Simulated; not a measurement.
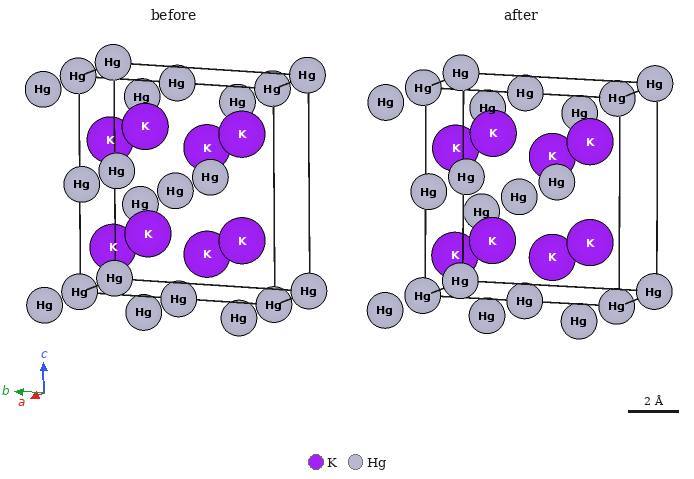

The structure of a crystal of KHg (a generated structure, set up in P1) (coarse preliminary run) before (left) and after (right) a relaxation, at one scale.

Style: spheres-only. Shown: the cell of the calculation, repeated 2 × 1 × 1 with one cell outlined, from a free direction.

Theory: DFT PBE, scalar-relativistic, plane waves, PAW. (plane-wave cutoff 420 eV; k-point mesh 6 × 4 × 4; occupations gaussian; smearing width 0.2 eV; no spin polarisation; cell and atoms relaxed; force threshold 0.025 eV/Å; at most 60 steps)

What changed between the two?

Answer. The run was cut off at its time limit before the relaxation converged, so the last structure is only a point on the way. After 3 geometry steps the energy has fallen by 6.4 meV per atom. The largest force component goes from 0.079 to 0.022 eV/Å. The pressure goes from −0.20 to 0.03 GPa. The atom that moves furthest relative to the cell is a K atom (0.13 Å along [3 2 −3]). By element the largest moves are K 0.13 Å, Hg 0.09 Å. The volume changes by −2.9 %, with a 4.272 → 4.349 Å (+1.8 %), b 8.485 → 8.403 Å (−1.0 %), c 8.875 → 8.538 Å (−3.8 %), α 89.4° → 90.1°, β 88.9° → 90.1°, γ 92.1° → 89.8°. Some distances before and after: K–K 4.467 → 4.137 Å, K–K 4.368 → 4.144 Å, Hg–K 3.868 → 3.674 Å, Hg–K 3.819 → 3.670 Å. The space group stays P1 (No. 1).

The PBE cell relaxation behind this (8 atoms in its input) was stopped at its time limit after 9.5 min of wall time on one thread of Arm Neoverse V2, with a peak memory of 0.99 GiB. The command was `dft run input.yaml --threads 1 --pin off --max-ram 3072MiB --backend cpu --events-out ev --progress --plain --runs-dir out`. The host was shared with other jobs. The program was a development build.
